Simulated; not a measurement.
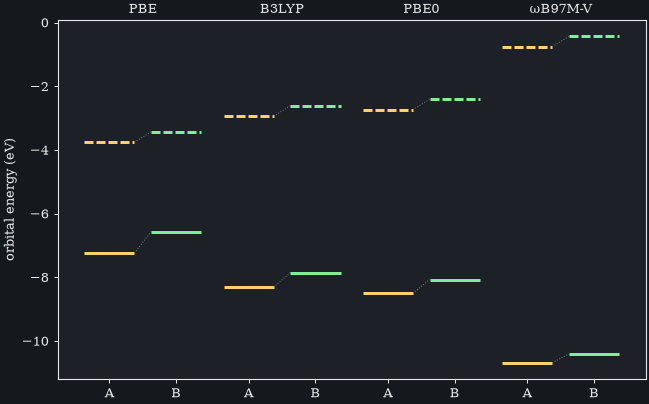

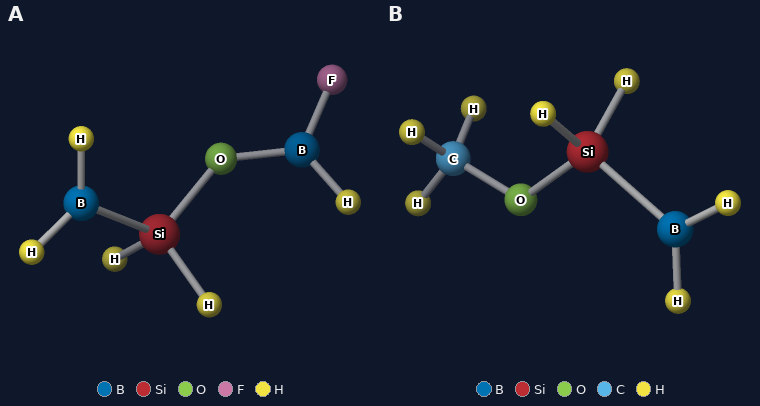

One change: A, B₂SiH₅OF (SMILES B[SiH2]OBF), becomes B, CH₇BOSi (SMILES B[SiH2]OC). BHF (bound through B) on O is replaced by CH₃. HOMO (solid) and LUMO (dashed) computed in def2-TZVPP at PBE0-D4/def2-TZVP geometries, both minima by their frequencies, gas phase.

What does the change do to HOMO and LUMO?

PBE: the HOMO rises by 0.67 eV, the LUMO rises by 0.32 eV, and the separation goes from 3.48 to 3.14 eV. B3LYP: the HOMO rises by 0.46 eV, the LUMO rises by 0.33 eV, and the separation goes from 5.37 to 5.24 eV. PBE0: the HOMO rises by 0.43 eV, the LUMO rises by 0.33 eV, and the separation goes from 5.77 to 5.66 eV. ωB97M-V: the HOMO rises by 0.27 eV, the LUMO rises by 0.32 eV, and the separation goes from 9.93 to 9.98 eV.

Do the functionals agree on the effect?

They agree on the direction for both levels; the HOMO shift lies between 0.27 and 0.67 eV and the LUMO shift between 0.32 and 0.33 eV, while the separations themselves differ by up to 6.8 eV between functionals.

Known limits of this run: one conformer of each flexible molecule.
